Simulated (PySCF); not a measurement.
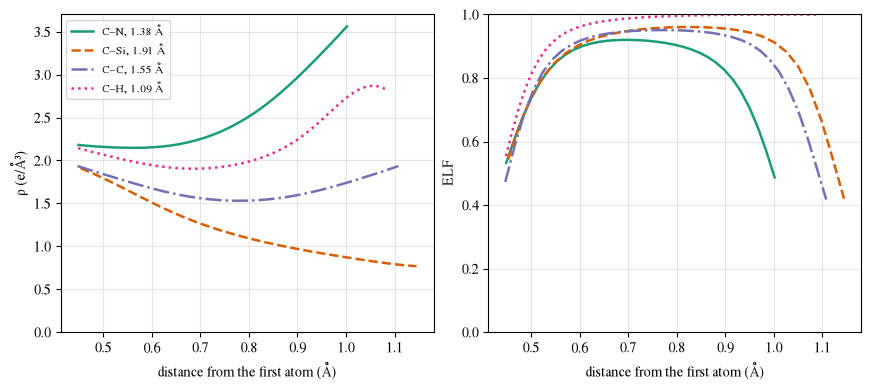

The picture shows: C$_{3}$H$_{8}$NSi (doublet). Electron density and ELF along straight lines between neighbouring atoms. The curves leave out the atomic cores.

Geometry: GFN2-xTB.

The calculation used UKS B3LYP, pcH-1 on C H N Si, non-relativistic, mean-field spin-orbit, GIAO in PySCF 2.14.0, density-fitted response routines.

```json
{"atom": "C", "x (Å)": "-1.1153", "y (Å)": "-0.7395", "z (Å)": "0.2534"}
{"atom": "C", "x (Å)": "-0.9841", "y (Å)": "0.6598", "z (Å)": "-0.4115"}
{"atom": "Si", "x (Å)": "0.9019", "y (Å)": "0.9416", "z (Å)": "-0.4904"}
{"atom": "C", "x (Å)": "1.1850", "y (Å)": "-0.7470", "z (Å)": "0.4643"}
{"atom": "N", "x (Å)": "0.0840", "y (Å)": "-1.4737", "z (Å)": "0.0534"}
{"atom": "H", "x (Å)": "-1.3090", "y (Å)": "-0.5954", "z (Å)": "1.3297"}
{"atom": "H", "x (Å)": "-1.9463", "y (Å)": "-1.3080", "z (Å)": "-0.1691"}
{"atom": "H", "x (Å)": "-1.4208", "y (Å)": "0.6244", "z (Å)": "-1.4095"}
{"atom": "H", "x (Å)": "-1.5382", "y (Å)": "1.4117", "z (Å)": "0.1489"}
{"atom": "H", "x (Å)": "1.4749", "y (Å)": "0.8689", "z (Å)": "-1.8320"}
{"atom": "H", "x (Å)": "1.3886", "y (Å)": "2.0924", "z (Å)": "0.2724"}
{"atom": "H", "x (Å)": "1.1668", "y (Å)": "-0.4568", "z (Å)": "1.5265"}
{"atom": "H", "x (Å)": "2.1080", "y (Å)": "-1.2780", "z (Å)": "0.2461"}
```

What can be read from the curves?

C–N (1.38 Å): ρ at the midpoint is about 2.2 e/Å³; the ELF peaks at about 0.90 between the atoms; localised, covalent bonding.
C–Si (1.91 Å): ρ is about 0.91 e/Å³ halfway; the ELF peaks at about 0.95 between the atoms (a shared electron pair).
C–C (1.55 Å): the density is about 1.5 e/Å³ at the midpoint; the ELF peaks at about 0.95 between the atoms; a shared electron pair.
C–H (1.09 Å): ρ at the midpoint is about 2 e/Å³; the ELF climbs to about 1 towards the hydrogen, as it does in any bond to H; an ordinary covalent bond to hydrogen.

The PySCF run behind this (13 atoms in its input) needed 26 s of wall time on one thread of Intel Xeon 6975P-C, with a peak memory of 0.84 GiB. The host was shared, so the time is rough.
